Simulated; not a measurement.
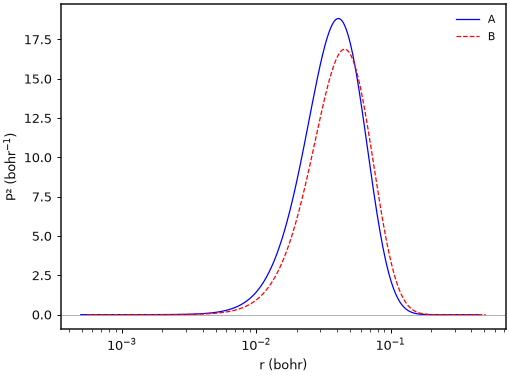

Two nuclei with the same 18 electrons, [Ar], were computed: No⁸⁴⁺; U⁷⁴⁺. Method: non-relativistic Kohn-Sham, BLYP, spin-polarised, spherical densities, point nucleus; computed with the in-house radial solver.

The plot shows P² of the 2p up orbital in both runs.

**Assign A and B.**

A is No⁸⁴⁺ (⟨r⟩ = 0.0515 bohr, eigenvalue −28.89 keV); B is U⁷⁴⁺ (⟨r⟩ = 0.0574 bohr, eigenvalue −22.96 keV). The larger nuclear charge pulls the orbital in.

Cost: two timed runs behind this took 0.08 s of wall time each, on one thread (processor not recorded).
